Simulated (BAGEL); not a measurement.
**One shape, several levels: [AlF4]− (SMILES [F][Al-]([F])([F])[F])**

Aim: a comparison of 6 runs (HF/STO-3G, HF/3-21G, HF/aug-cc-pVDZ, B3LYP/6-31G*, PBE0/aug-cc-pVDZ, RI-MP2/aug-cc-pVDZ) of [AlF4]−. 

The calculation is run with BAGEL 1.2.2.

12 further runs of the same task are left out: 12 that didn't finish.

## 1. The system as given

[AlF4]− has 5 atoms, charge -1, and is taken as a singlet. SMILES: `[F][Al-]([F])([F])[F]`. Geometry: a GFN2-xTB relaxation, a rough one for these elements and not checked as a minimum.

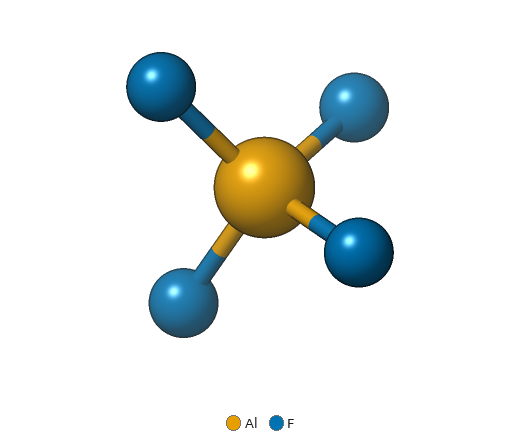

Viewed from a chosen angle; aluminium amber, fluorine blue.

## 2. A single-point energy at HF/STO-3G (density fitting with qzvpp-jkfit) (run 1)

Input file hf.json:

```json
{ "bagel" : [

{
  "title" : "molecule",
  "basis" : "sto-3g",
  "df_basis" : "qzvpp-jkfit",
  "angstrom" : "true",
  "geometry" : [
    { "atom" : "Al", "xyz" : [   -0.000060,    0.000070,    0.000150 ] },
    { "atom" : "F", "xyz" : [    0.012000,   -0.018490,    1.683050 ] },
    { "atom" : "F", "xyz" : [    1.583790,    0.010900,   -0.569420 ] },
    { "atom" : "F", "xyz" : [   -0.801320,    1.377250,   -0.543040 ] },
    { "atom" : "F", "xyz" : [   -0.794410,   -1.369730,   -0.570750 ] }
  ]
},
{
  "title" : "hf",
  "charge" : -1
},
{
  "title" : "print",
  "file" : "orbitals.molden",
  "orbitals" : "true"
}

]}
```

Command:

```bash
$ BAGEL_NUM_THREADS=1 BAGEL hf.json > hf.out
```

Output:

```text
* using 1 threads per process

  ===============================================================
  ===============================================================

  *** Geometry ***

  { "atom" : "Al", "xyz" : [     -0.000113,      0.000132,      0.000283 ] },
  { "atom" : "F", "xyz" : [      0.022677,     -0.034941,      3.180504 ] },
  { "atom" : "F", "xyz" : [      2.992929,      0.020598,     -1.076048 ] },
  { "atom" : "F", "xyz" : [     -1.514275,      2.602625,     -1.026197 ] },
  { "atom" : "F", "xyz" : [     -1.501217,     -2.588415,     -1.078561 ] },

  Number of auxiliary basis functions:      436

  Since a DF basis is specified, we compute 2- and 3-index integrals:
    o Being stored without compression. Storage requirement is 0.003 GB

  Number of basis functions:       29
  Number of electrons      :       49

    * METHOD: MOLECULE                             0.12

  *** RHF ***

  === Nuclear Repulsion ===
   240.6985276189

      * DIIS with orbital gradients will be used.

  === RHF iteration (sto-3g) ===
      0       -631.09806665          0.01970512           0.02
      1       -631.21676390          0.00258233           0.02
      2       -631.21840515          0.00055519           0.02
      3       -631.21856322          0.00010602           0.02
      4       -631.21856949          0.00000774           0.02
      5       -631.21856951          0.00000058           0.02
      6       -631.21856951          0.00000005           0.02
      7       -631.21856951          0.00000001           0.02
    * SCF iteration converged.

    * Permanent dipole moment:
           (    0.000253,    -0.000296,    -0.000682) a.u.

    * METHOD: HF                                   0.18

    * METHOD: PRINT                                0.00

  ===============================================================
```

Wall time 0.42 s (1 thread of Arm Neoverse V1, shared host); peak memory 0.082 GiB.

## 3. The energy at HF/3-21G (density fitting with qzvpp-jkfit) (run 2)

Input file input.json:

```json
{ "bagel" : [

{
  "title" : "molecule",
  "basis" : "3-21g",
  "df_basis" : "qzvpp-jkfit",
  "angstrom" : "true",
  "geometry" : [
    { "atom" : "Al", "xyz" : [      -0.000060,       0.000070,       0.000150 ] },
    { "atom" : "F", "xyz" : [       0.012000,      -0.018490,       1.683050 ] },
    { "atom" : "F", "xyz" : [       1.583790,       0.010900,      -0.569420 ] },
    { "atom" : "F", "xyz" : [      -0.801320,       1.377250,      -0.543040 ] },
    { "atom" : "F", "xyz" : [      -0.794410,      -1.369730,      -0.570750 ] }
  ]
},

{ "title" : "hf", "charge" : -1 },

{ "title" : "print", "file" : "orbitals.molden", "orbitals" : "true" }

]}
```

Command:

```bash
$ BAGEL_NUM_THREADS=1 BAGEL input.json > input.out
```

Output:

```text
* using 1 threads per process

  ===============================================================
  ===============================================================

  *** Geometry ***

  { "atom" : "Al", "xyz" : [     -0.000113,      0.000132,      0.000283 ] },
  { "atom" : "F", "xyz" : [      0.022677,     -0.034941,      3.180504 ] },
  { "atom" : "F", "xyz" : [      2.992929,      0.020598,     -1.076048 ] },
  { "atom" : "F", "xyz" : [     -1.514275,      2.602625,     -1.026197 ] },
  { "atom" : "F", "xyz" : [     -1.501217,     -2.588415,     -1.078561 ] },

  Number of auxiliary basis functions:      436

  Since a DF basis is specified, we compute 2- and 3-index integrals:
    o Being stored without compression. Storage requirement is 0.008 GB

  Number of basis functions:       49
  Number of electrons      :       49

    * METHOD: MOLECULE                             0.14

  *** RHF ***

  === Nuclear Repulsion ===
   240.6985276189

      * DIIS with orbital gradients will be used.

  === RHF iteration (3-21g) ===
      0       -636.30842375          0.04037698           0.03
      1       -636.52002686          0.02108048           0.04
      2       -636.59082762          0.00048571           0.04
      3       -636.59094774          0.00006348           0.04
      4       -636.59095004          0.00000985           0.03
      5       -636.59095011          0.00000144           0.03
      6       -636.59095011          0.00000017           0.03
      7       -636.59095011          0.00000007           0.03
      8       -636.59095011          0.00000002           0.03
      9       -636.59095011          0.00000001           0.03
    * SCF iteration converged.

    * Permanent dipole moment:
           (    0.000332,    -0.000385,    -0.000797) a.u.

    * METHOD: HF                                   0.41

    * METHOD: PRINT                                0.01

  ===============================================================
```

Wall time 0.69 s (1 thread of Arm Neoverse V1, shared host); peak memory 0.082 GiB.

## 4. A single-point energy at HF/aug-cc-pVDZ (density fitting with qzvpp-jkfit) (run 3)

Input file job.json:

```json
{ "bagel": [

{
  "title": "molecule",
  "basis": "aug-cc-pvdz.json",
  "df_basis": "qzvpp-jkfit",
  "angstrom": true,
  "geometry": [
    { "atom": "Al", "xyz": [   -0.000060,    0.000070,    0.000150 ] },
    { "atom": "F", "xyz": [    0.012000,   -0.018490,    1.683050 ] },
    { "atom": "F", "xyz": [    1.583790,    0.010900,   -0.569420 ] },
    { "atom": "F", "xyz": [   -0.801320,    1.377250,   -0.543040 ] },
    { "atom": "F", "xyz": [   -0.794410,   -1.369730,   -0.570750 ] }
  ]
},
{
  "title": "hf",
  "charge": -1
},
{
  "title": "print",
  "file": "orbitals.molden",
  "orbitals": true
}

]}
```

The basis set aug-cc-pVDZ is read from a file made from the Basis Set Exchange's data (not shown).

Command:

```bash
$ BAGEL_NUM_THREADS=1 BAGEL job.json > job.out
```

Output:

```text
* using 1 threads per process

  ===============================================================
  ===============================================================

  *** Geometry ***

  { "atom" : "Al", "xyz" : [     -0.000113,      0.000132,      0.000283 ] },
  { "atom" : "F", "xyz" : [      0.022677,     -0.034941,      3.180504 ] },
  { "atom" : "F", "xyz" : [      2.992929,      0.020598,     -1.076048 ] },
  { "atom" : "F", "xyz" : [     -1.514275,      2.602625,     -1.026197 ] },
  { "atom" : "F", "xyz" : [     -1.501217,     -2.588415,     -1.078561 ] },

  Number of auxiliary basis functions:      436

  Since a DF basis is specified, we compute 2- and 3-index integrals:
    o Being stored without compression. Storage requirement is 0.049 GB

  Number of basis functions:      119
  Number of electrons      :       49

    * METHOD: MOLECULE                             0.23

  *** RHF ***

  === Nuclear Repulsion ===
   240.6985276189

      * DIIS with orbital gradients will be used.

  === RHF iteration (aug-cc-pvdz.json) ===
      0       -639.51797585          0.02026620           0.09
      1       -639.86798961          0.01559300           0.09
      2       -640.12112969          0.00106943           0.09
      3       -640.12222572          0.00012440           0.09
      4       -640.12224361          0.00002923           0.09
      5       -640.12224483          0.00000456           0.09
      6       -640.12224487          0.00000090           0.09
      7       -640.12224488          0.00000027           0.09
      8       -640.12224488          0.00000011           0.09
      9       -640.12224488          0.00000002           0.09
     10       -640.12224488          0.00000001           0.09
    * SCF iteration converged.

    * Permanent dipole moment:
           (    0.000214,    -0.000262,    -0.000838) a.u.

    * METHOD: HF                                   1.15

    * METHOD: PRINT                                0.04

  ===============================================================
```

Run time: 1.6 s. Hardware: 1 thread of Arm Neoverse V1, shared host; peak memory 0.15 GiB.

Runs 4 to 5 aren't shown in full; the table further down has their settings and results.

## 5. A single-point energy at RI-MP2/aug-cc-pVDZ (density fitting with qzvpp-jkfit) (run 6)

Input file mp2.json:

```json
{ "bagel" : [

{
  "title" : "molecule",
  "basis" : "aug-cc-pvdz.json",
  "df_basis" : "qzvpp-jkfit",
  "angstrom" : "true",
  "geometry" : [
    { "atom" : "Al", "xyz" : [      -0.000060,       0.000070,       0.000150 ] },
    { "atom" : "F", "xyz" : [       0.012000,      -0.018490,       1.683050 ] },
    { "atom" : "F", "xyz" : [       1.583790,       0.010900,      -0.569420 ] },
    { "atom" : "F", "xyz" : [      -0.801320,       1.377250,      -0.543040 ] },
    { "atom" : "F", "xyz" : [      -0.794410,      -1.369730,      -0.570750 ] }
  ]
},

{ "title" : "hf", "charge" : -1 },

{ "title" : "mp2", "charge" : -1, "ncore" : 9 }

]}
```

The basis set aug-cc-pVDZ is read from a file made from the Basis Set Exchange's data (not shown).

Command:

```bash
$ BAGEL_NUM_THREADS=1 BAGEL mp2.json > mp2.out
```

Output:

```text
* using 1 threads per process

  ===============================================================
  ===============================================================

  *** Geometry ***

[... 29 lines left out ...]
    * SCF iteration converged.
[... 1 line left out ...]
    * Permanent dipole moment:
[... 2 lines left out ...]
    * METHOD: HF                                   1.13

  *** RHF ***

  === Nuclear Repulsion ===
   240.6985276189

      * DIIS with orbital gradients will be used.

  === RHF iteration (aug-cc-pvdz.json) ===
      0       -640.12224488          0.00000000           0.09
    * SCF iteration converged.

    * Permanent dipole moment:
           (    0.000214,    -0.000262,    -0.000838) a.u.

  === DF-MP2 calculation ===

    * freezing 9 orbitals
    * 3-index integral transformation done
    * assembly done

      MP2 correlation energy:   -0.9037307836      0.08

      MP2 total energy:       -641.0259756599

    * METHOD: MP2                                  0.28

  ===============================================================
```

It took 1.8 s on 1 thread of Arm Neoverse V1, shared host; peak memory 0.15 GiB.

## 6. All runs side by side

```tsv
run	level	frozen core orbitals	energy (Eh)	HOMO energy (eV)	LUMO energy (eV)	HOMO–LUMO gap (eV)	wall time
1	HF/STO-3G (density fitting with qzvpp-jkfit)	–	-631.218570	-2.20	21.52	23.72	0.42 s
2	HF/3-21G (density fitting with qzvpp-jkfit)	–	-636.590950	-9.56	10.04	19.60	0.69 s
3	HF/aug-cc-pVDZ (density fitting with qzvpp-jkfit)	–	-640.122245	-10.86	3.90	14.76	1.6 s
4	B3LYP/6-31G* (density fitting with qzvpp-jkfit, spherical functions)	–	-642.166240	-4.01	5.99	10.00	4.2 s
5	PBE0/aug-cc-pVDZ (density fitting with qzvpp-jkfit)	–	-641.760638	-5.42	3.51	8.94	6.3 s
6	RI-MP2/aug-cc-pVDZ (density fitting with qzvpp-jkfit)	9	-641.025976	–	–	–	1.8 s
```

## 7. Summary of results

| quantity | value |
| --- | --- |
| run 6: total energy | -641.02598 Eh |
| run 6: correlation energy (9 core orbitals frozen) | -903.7 mEh |

What this shows: Over runs 1, 2, 3, 4, 5 the HOMO–LUMO gap runs from 8.94 eV (PBE0/aug-cc-pVDZ) to 23.72 eV (HF/STO-3G). The two ends differ in method and basis. The empty levels of an anion lie above zero and hang on the basis. Totals of different functionals can't be ranked against each other. In run 1 the basis is minimal, so the values are rough. All runs together took 15 s, the longest 6.3 s.
